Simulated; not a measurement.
**Single-point calculation, with input and output: C₂H₃In (charge +1)**

- system: C₂H₃In, charge +1, multiplicity 2
- method: HF/def2-TZVP, UHF, core potentials def2-TZVP

The geometry was optimised with r2SCAN/def2-SVP.

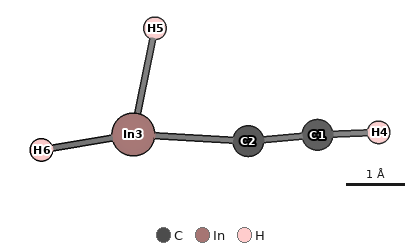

Fig. 1: The structure (ball-and-stick view, seen at a tilt; atoms are numbered from 1 in the order of the input). Sticks mark near contacts.

**Input file**
```yaml
crystal:
  periodic: [false, false, false]
  atoms:
    - symbol: C
      position_ang: [-0.123188, -1.852961, -0.160128]
    - symbol: C
      position_ang: [-0.135894, -0.680596, 0.219003]
    - symbol: In
      position_ang: [-0.056150, 1.318331, 0.554149]
    - symbol: H
      position_ang: [-0.130438, -2.898374, -0.441584]
    - symbol: H
      position_ang: [0.560685, 1.257654, -1.350365]
    - symbol: H
      position_ang: [-0.115015, 2.855845, 1.178826]
basis:
  gaussian: {orbitals: def2-TZVP}
total_charge: 1
magnetization: {spin_polarized: true, initial_magnetization: 1}
hamiltonian: {xc: hf}
```

Launched with:
```bash
dft run in.yaml --threads 1 --pin off --max-ram 3480MiB --events-out events.jsonl --progress --plain --runs-dir runs
```

**Log**
```
Functional definition: HF
  name "HF"
  exchange = exact_x
  correlation = 0
1142 factors; their error is unknown
mean field evaluation 1: about -7238.7632 eV, gradient 3.4e1 eV
mean field evaluation 2: about -7243.0197 eV, gradient 2.3e1 eV
mean field evaluation 4: about -7246.1636 eV, gradient 1.5e0 eV
mean field evaluation 8: about -7246.2419 eV, gradient 2.6e-1 eV
mean field evaluation 16: about -7246.2535 eV, gradient 1.3e-1 eV
mean field evaluation 32: about -7245.5698 eV, gradient 4.7e0 eV
mean field evaluation 64: about -7246.3832 eV, gradient 4.2e-1 eV
mean field evaluation 96: about -7246.2371 eV, gradient 3.8e-1 eV
mean field -7246.48564469 eV, -266.3034355978 hartree, gradient 1.8e-5 eV, S^2 0.892456; 1 other end points of the search recorded, 0 dependent functions left out
reference -7246.48564469 eV, -266.3034355978 hartree; 18, 17 occupied and 112, 113 virtual orbitals, 1142 factors
Total energy: -7246.48564469 eV, -266.3034355978 hartree
```

**Key numbers**

- outcome: converged
- total energy: −266.303436 hartree
- basis functions: 130
- ⟨S²⟩: 0.892
- SCF solution under orbital rotations: stable
- hardware: 1 thread of Arm Neoverse V2, 112 GiB of memory available, shared host
- wall time: 8.7 s
- peak memory: 0.34 GiB

**Notes**

⟨S²⟩ is 0.89 against 0.75 for a pure state: the solution is spin-contaminated.
